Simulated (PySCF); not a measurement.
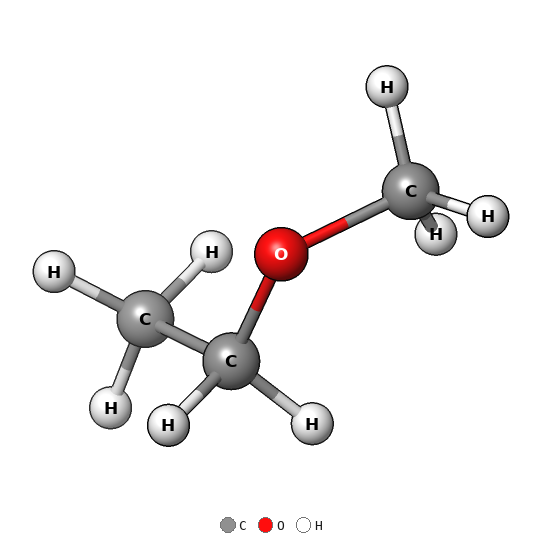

Geometry: a frame of a GFN2-xTB molecular-dynamics simulation, not a minimum. Level of theory: PBE0/def2-SVPD, gas phase (PySCF 2.14.0). Excitations: vertical, linear response.

Computed properties:

The species is C3H8O (`CCOC`).
- dipole moment: 1.31 D
- HOMO energy (Kohn–Sham orbital): −7.13 eV
- LUMO energy (Kohn–Sham orbital): 0.80 eV
- HOMO–LUMO gap: 7.93 eV
- mean static polarisability: 44.3 bohr³
- lowest vertical singlet excitation: 6.71 eV
- its oscillator strength: 0.009
- brightest of the 5 lowest singlets: 7.64 eV
- its oscillator strength: 0.05

The TDDFT PBE0/def2-SVPD run behind this (12 atoms in its input) took 25 s (wall time) on one thread (processor not recorded).
